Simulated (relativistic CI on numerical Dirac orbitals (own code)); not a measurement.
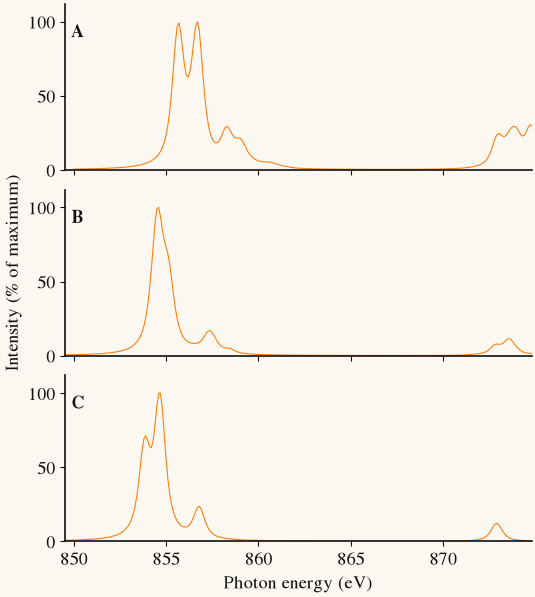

L₂,₃ X-ray absorption of Ni²⁺ (nickel, Z = 28), [Ar] 3d⁸, in 3 environments. Multiplet model: relativistic Dirac–Coulomb–Breit theory, one configuration a step, Slater integrals scaled by 0.9, 300 K, Voigt broadening (Lorentzian 0.6 eV, Gaussian 0.3 eV full widths), computed with a radial Dirac CI code.

(1) no crystal field (free ion)
(2) a field of D4h symmetry with 10Dq = 23,900, Ds = 2,070, Dt = 80 cm⁻¹
(3) a field of Td symmetry with 10Dq = −9,750 cm⁻¹

> Match the spectra to the environments.

A is (2), maxima at 855.7 eV (99), 856.7 eV (100), 858.3 eV (29), 873.0 eV (25), 873.8 eV (29) and 874.7 eV (30); B is (3), maxima at 854.6 eV (100), 857.3 eV (17) and 873.6 eV (11); C is (1), maxima at 853.9 eV (71), 854.6 eV (100), 856.8 eV (24) and 872.9 eV (12) (heights in % of each maximum). The ground-state spin is S = 1.00 in all.

Caveat: free-ion energies, so absolute edge positions are off by a few eV from solids.
